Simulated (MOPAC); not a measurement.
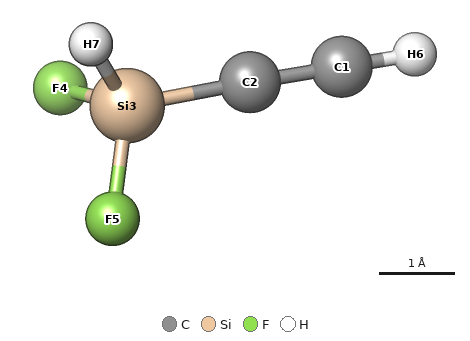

Figure 1. The structure as given in the input (ball-and-stick view, seen at a tilt; atoms are numbered from 1 in the order of the input). Bond lengths as drawn: C–C 1.29 Å, C–H 1.03 Å, C–Si 1.72 Å, F–Si 1.57 Å and H–Si 1.47 Å.

# Frequency calculation, with input and output: C₂H₂F₂Si (part 1 of 2)

The run: frequency calculation of C₂H₂F₂Si. Method and program: PM7, closed shell, dispersion built in (MOPAC 23.2.5).

The geometry was optimised with PM7.

Input (run.mop)
```
PM7 FORCE THERMO(298,398,100) AUX(PRECISION=9) THREADS=1
C2H2F2Si
C#C[SiH](F)F
C     -0.000123 +1     0.932682 +1     1.745457 +1
C      0.046857 +1     0.320875 +1     0.612912 +1
Si     0.056220 +1    -0.492521 +1    -0.904882 +1
F     -0.845255 +1    -1.776304 +1    -0.836412 +1
F     -0.621595 +1     0.402722 +1    -2.002438 +1
H     -0.034291 +1     1.419989 +1     2.647326 +1
H      1.412878 +1    -0.862049 +1    -1.335555 +1
```

Launch command:
```bash
mopac run.mop
```

What the program printed
```
MOPAC v23.2.5
PM7 CALCULATION RESULTS

 *  PM7        - The PM7 Hamiltonian to be used
 *  FORCE      - FORCE CALCULATION SPECIFIED
 *  THREADS=1  - MULTI-THREADING NOT USED
 *  AUX        - OUTPUT AUXILIARY INFORMATION
 *  THERMO     - THERMODYNAMIC QUANTITIES TO BE CALCULATED
PM7 FORCE THERMO(298,398,100) AUX(PRECISION=9) THREADS=1
 C2H2F2Si
 C#C[SiH](F)F
   ATOM   CHEMICAL          X               Y               Z
  NUMBER   SYMBOL      (ANGSTROMS)     (ANGSTROMS)     (ANGSTROMS)

     1       C         -0.00012300  *   0.93268200  *   1.74545700  *
     2       C          0.04685700  *   0.32087500  *   0.61291200  *
     3      Si          0.05622000  *  -0.49252100  *  -0.90488200  *
     4       F         -0.84525500  *  -1.77630400  *  -0.83641200  *
     5       F         -0.62159500  *   0.40272200  *  -2.00243800  *
     6       H         -0.03429100  *   1.41998900  *   2.64732600  *
     7       H          1.41287800  *  -0.86204900  *  -1.33555500  *

          CARTESIAN COORDINATES

    NO.       ATOM           X           Y           Z

     1         C         -0.0001      0.9327      1.7455
     2         C          0.0469      0.3209      0.6129
     3        Si          0.0562     -0.4925     -0.9049
     4         F         -0.8453     -1.7763     -0.8364
     5         F         -0.6216      0.4027     -2.0024
     6         H         -0.0343      1.4200      2.6473
     7         H          1.4129     -0.8620     -1.3356

           Empirical Formula: C2 H2 Si F2  =     7 atoms

      MOLECULAR POINT GROUP   :   Cs

      RHF CALCULATION, NO. OF DOUBLY OCCUPIED LEVELS = 14

          HEAT OF FORMATION =    -149.207773 KCALS/MOLE

          CARTESIAN COORDINATE DERIVATIVES

   NUMBER  ATOM         X            Y            Z

     1       C      0.052044     0.002897    -0.027019
     2       C     -0.022338     0.019261    -0.006514
     3      Si     -0.030279     0.013274    -0.010170
     4       F      0.008613    -0.012065     0.023248
     5       F      0.010342    -0.014740    -0.012750
     6       H     -0.015745    -0.017125     0.025047
     7       H     -0.002635     0.008498     0.008157

 DIPOLE           X         Y         Z       TOTAL
 POINT-CHG.    -1.957    -3.170     0.053     3.725
 HYBRID        -0.125     1.351    -0.023     1.357
 SUM           -2.082    -1.819     0.030     2.764

          GRADIENT NORM =   0.09009

          MOLECULAR WEIGHT =   92.12

          ROTATIONAL CONSTANTS IN CM(-1)

          A =    0.24037329   B =    0.09822152   C =    0.07715661

           PRINCIPAL MOMENTS OF INERTIA IN UNITS OF 10**(-40)*GRAM-CM**2

          A =      116.4553   B =      284.9961   C =      362.8043

          ORIENTATION OF MOLECULE IN FORCE CALCULATION

    NO.       ATOM         X         Y         Z

     1          C      -2.5677   -0.3595    0.0052
     2          C      -1.2797   -0.3595    0.0052
     3         Si       0.4415   -0.3057    0.0052
     4          F       0.9582    0.4859   -1.2486
     5          F       0.9566    0.5272    1.2326
     6          H      -3.5934   -0.3627    0.0056
     7          H       1.0452   -1.6465    0.0281

    FIRST DERIVATIVES WILL BE USED IN THE CALCULATION OF SECOND DERIVATIVES

          ESTIMATED TIME TO COMPLETE CALCULATION =        0.00 SECONDS

    FOR POINT-GROUP Cs   THERE ARE   2 UNIQUE SYMMETRY FUNCTIONS.

 STEP:   1 TIME =     0.00 SECS, INTEGRAL =      0.00 TIME LEFT: 172800.00
 STEP:   2 TIME =     0.00 SECS, INTEGRAL =      0.00 TIME LEFT: 172800.00
 STEP:   3 TIME =     0.00 SECS, INTEGRAL =      0.01 TIME LEFT: 172799.99
 STEP:   4 TIME =     0.00 SECS, INTEGRAL =      0.01 TIME LEFT: 172799.99
 STEP:   5 TIME =     0.00 SECS, INTEGRAL =      0.01 TIME LEFT: 172799.99
 STEP:   6 TIME =     0.00 SECS, INTEGRAL =      0.02 TIME LEFT: 172799.98
 STEP:   7 TIME =     0.00 SECS, INTEGRAL =      0.02 TIME LEFT: 172799.98
 STEP:   8 TIME =     0.00 SECS, INTEGRAL =      0.02 TIME LEFT: 172799.98
 STEP:   9 TIME =     0.00 SECS, INTEGRAL =      0.02 TIME LEFT: 172799.98
 STEP:  10 TIME =     0.00 SECS, INTEGRAL =      0.03 TIME LEFT: 172799.97
 STEP:  11 TIME =     0.00 SECS, INTEGRAL =      0.03 TIME LEFT: 172799.97
 STEP:  12 TIME =     0.00 SECS, INTEGRAL =      0.04 TIME LEFT: 172799.96
 STEP:  13                       INTEGRAL =      0.04 TIME LEFT: 172799.96
 STEP:  14                       INTEGRAL =      0.04 TIME LEFT: 172799.96
 STEP:  15                       INTEGRAL =      0.04 TIME LEFT: 172799.96
 STEP:  16 TIME =     0.00 SECS, INTEGRAL =      0.04 TIME LEFT: 172799.96
 STEP:  17 TIME =     0.00 SECS, INTEGRAL =      0.04 TIME LEFT: 172799.96
 STEP:  18 TIME =     0.00 SECS, INTEGRAL =      0.04 TIME LEFT: 172799.96
 STEP:  19 TIME =     0.00 SECS, INTEGRAL =      0.04 TIME LEFT: 172799.96
 STEP:  20 TIME =     0.00 SECS, INTEGRAL =      0.05 TIME LEFT: 172799.95
 STEP:  21 TIME =     0.00 SECS, INTEGRAL =      0.05 TIME LEFT: 172799.95

(To convert to Hartree/Bohr^2, multiply by (10^(-21) x N x a0^2)/(4.184 x 627.51) =  0.0642)

           FORCE MATRIX IN MILLIDYNES/ANGSTROM

                  C  1       C  2      Si  3       F  4       F  5       H  6
 ------------------------------------------------------------------------------
     C    1  15.563404
     C    2  11.148035  14.693210
    Si    3   0.492119   2.761497  11.140813
     F    4   0.008940   0.387000   5.109775   5.658407
     F    5   0.008937   0.387670   5.109786   0.338080   5.658407
     H    6   3.972909   0.414842   0.142324   0.023659   0.023633   4.357199
     H    7   0.008954   0.211656   2.777318   0.302329   0.302586   0.010985

                  H  7
 ------------------
     H    7   3.092627

          HEAT OF FORMATION =    -149.207773 KCALS/MOLE

          ZERO POINT ENERGY      20.071 KCAL/MOL

           NORMAL COORDINATE ANALYSIS (Total motion = 1 Angstrom)

   Root No.       1         2         3         4         5         6         7         8

                 1 A"      1 A'      2 A'      2 A"      3 A'      4 A'      5 A'      3 A"

                 136.5     174.9     261.2     386.2     419.4     636.1     767.4     776.0

           1   -0.0000    0.0576    0.0595    0.0000    0.0625    0.1629    0.0218   -0.0000
           2    0.0031    0.1241   -0.0340   -0.0010   -0.0516    0.0063   -0.0007   -0.0000
           3    0.1882   -0.0021    0.0006   -0.0620    0.0009   -0.0000    0.0000   -0.0017
           4    0.0000    0.0568    0.0567   -0.0001    0.0560    0.1314    0.0175   -0.0000
           5   -0.0012   -0.1120    0.1187    0.0050    0.2584   -0.0267    0.0313    0.0003
           6   -0.0692    0.0019   -0.0020    0.2995   -0.0043    0.0005   -0.0005    0.0184
           7    0.0000    0.0504    0.0505    0.0000    0.0406   -0.1013   -0.0521    0.0000
           8   -0.0011   -0.0480    0.0961   -0.0009   -0.1067    0.0399    0.0086   -0.0004
           9   -0.0635    0.0008   -0.0016   -0.0533    0.0018   -0.0007   -0.0002   -0.0234
          10    0.1459   -0.0805   -0.0767    0.0714   -0.0687   -0.0136    0.0068   -0.0008
          11    0.0015    0.0233   -0.0996    0.0141    0.0236   -0.0207   -0.0240    0.0324
          12    0.0001   -0.0096   -0.1838   -0.0245    0.0540    0.0338    0.0225   -0.0115
          13   -0.1459   -0.0805   -0.0768   -0.0714   -0.0686   -0.0136    0.0068    0.0008
          14   -0.0015    0.0236   -0.0933   -0.0150    0.0218   -0.0219   -0.0247   -0.0328
          15    0.0000    0.0088    0.1870   -0.0240   -0.0548   -0.0331   -0.0217   -0.0105
          16   -0.0001    0.0571    0.0607    0.0001    0.0645    0.1653    0.0209    0.0000
          17    0.0062    0.2829   -0.1377   -0.0048   -0.2298    0.0071   -0.0289   -0.0001
          18    0.3684   -0.0047    0.0023   -0.2833    0.0039   -0.0000    0.0005   -0.0094
          19    0.0000    0.2090    0.0415    0.0000   -0.0207   -0.3371    0.7087   -0.0002
          20   -0.0003    0.0272    0.0862   -0.0025   -0.1188   -0.0722    0.3415    0.0148
          21   -0.0187   -0.0004   -0.0014   -0.1481    0.0020    0.0011   -0.0056    0.8781

   Root No.       9        10        11        12        13        14        15

                 6 A'      4 A"      7 A'      5 A"      8 A'      9 A'     10 A'

                 846.1     852.6     889.8     934.3    1837.7    2303.5    2817.9

           1    0.0040    0.0000   -0.0526   -0.0000   -0.2561   -0.0007   -0.0896
           2   -0.1161   -0.0020   -0.0089   -0.0001   -0.0004   -0.0000   -0.0002
           3    0.0020   -0.1171    0.0002   -0.0086   -0.0000    0.0000   -0.0000
           4    0.0023   -0.0000   -0.0357   -0.0000    0.3267    0.0017    0.0163
           5    0.0416    0.0007   -0.0119   -0.0002    0.0022   -0.0013   -0.0000
           6   -0.0007    0.0426    0.0002   -0.0129    0.0001    0.0000    0.0000
           7   -0.0062    0.0000    0.1497   -0.0001   -0.0139    0.0131   -0.0007
           8   -0.0017   -0.0001    0.1723    0.0048    0.0006   -0.0291   -0.0002
           9    0.0000   -0.0046   -0.0029    0.2843   -0.0000    0.0005    0.0000
          10    0.0025   -0.0023   -0.0792    0.0838   -0.0016    0.0004    0.0001
          11    0.0029   -0.0033   -0.1220    0.1287   -0.0006   -0.0013    0.0001
          12   -0.0048    0.0052    0.1830   -0.2070    0.0010    0.0003   -0.0001
          13    0.0025    0.0023   -0.0791   -0.0837   -0.0016    0.0004    0.0001
          14    0.0031    0.0035   -0.1280   -0.1356   -0.0007   -0.0013    0.0001
          15    0.0047    0.0051   -0.1789   -0.2026   -0.0010   -0.0003    0.0001
          16    0.0010   -0.0002   -0.0504   -0.0000   -0.3787   -0.0043    0.8901
          17    0.8189    0.0138    0.1041    0.0020   -0.0001    0.0001    0.0030
          18   -0.0138    0.8215   -0.0017    0.1157   -0.0001   -0.0000    0.0002
          19    0.0030    0.0000   -0.0817   -0.0000   -0.0161   -0.3872   -0.0005
          20    0.0032   -0.0000    0.0531   -0.0011   -0.0128    0.8762    0.0029
          21   -0.0001   -0.0008   -0.0009   -0.0630    0.0002   -0.0148   -0.0000

           MASS-WEIGHTED COORDINATE ANALYSIS (NORMAL COORDINATES)

   Root No.       1         2         3         4         5         6         7         8

                 1 A"      1 A'      2 A'      2 A"      3 A'      4 A'      5 A'      3 A"

                 136.5     174.9     261.2     386.2     419.4     636.1     767.4     776.0

           1   -0.0001    0.2049    0.1300    0.0000    0.1677    0.5427    0.0862   -0.0000
           2    0.0088    0.4413   -0.0744   -0.0029   -0.1383    0.0208   -0.0027   -0.0001
           3    0.5251   -0.0073    0.0012   -0.1736    0.0024   -0.0001    0.0001   -0.0064
           4    0.0001    0.2020    0.1240   -0.0002    0.1503    0.4378    0.0692   -0.0000
           5   -0.0033   -0.3984    0.2596    0.0141    0.6934   -0.0889    0.1240    0.0012
           6   -0.1932    0.0068   -0.0044    0.8390   -0.0116    0.0016   -0.0021    0.0694
           7    0.0001    0.2742    0.1688    0.0001    0.1667   -0.5159   -0.3154    0.0000
           8   -0.0045   -0.2611    0.3215   -0.0038   -0.4378    0.2032    0.0520   -0.0023
           9   -0.2709    0.0044   -0.0053   -0.2281    0.0074   -0.0036   -0.0009   -0.1353
          10    0.5121   -0.3601   -0.2109    0.2515   -0.2318   -0.0572    0.0336   -0.0038
          11    0.0053    0.1042   -0.2739    0.0498    0.0797   -0.0869   -0.1193    0.1539
          12    0.0002   -0.0430   -0.5055   -0.0863    0.1822    0.1417    0.1120   -0.0549
          13   -0.5121   -0.3600   -0.2112   -0.2515   -0.2316   -0.0570    0.0337    0.0039
          14   -0.0053    0.1054   -0.2567   -0.0527    0.0737   -0.0916   -0.1229   -0.1557
          15    0.0001    0.0392    0.5143   -0.0847   -0.1850   -0.1389   -0.1080   -0.0496
          16   -0.0001    0.0589    0.0384    0.0001    0.0501    0.1595    0.0239    0.0000
          17    0.0050    0.2915   -0.0872   -0.0039   -0.1786    0.0069   -0.0331   -0.0002
          18    0.2978   -0.0049    0.0015   -0.2299    0.0030   -0.0000    0.0006   -0.0103
          19    0.0000    0.2154    0.0263    0.0000   -0.0161   -0.3253    0.8121   -0.0002
          20   -0.0002    0.0281    0.0546   -0.0020   -0.0923   -0.0697    0.3913    0.0161
          21   -0.0151   -0.0005   -0.0009   -0.1202    0.0016    0.0011   -0.0064    0.9607

   Root No.       9        10        11        12        13        14        15

                 6 A'      4 A"      7 A'      5 A"      8 A'      9 A'     10 A'

                 846.1     852.6     889.8     934.3    1837.7    2303.5    2817.9
```

Timing: the MOPAC run behind this (7 atoms in its input) needed 0.08 s on one thread of Intel Xeon 6975P-C (Granite Rapids). The host was shared, so the time is rough.
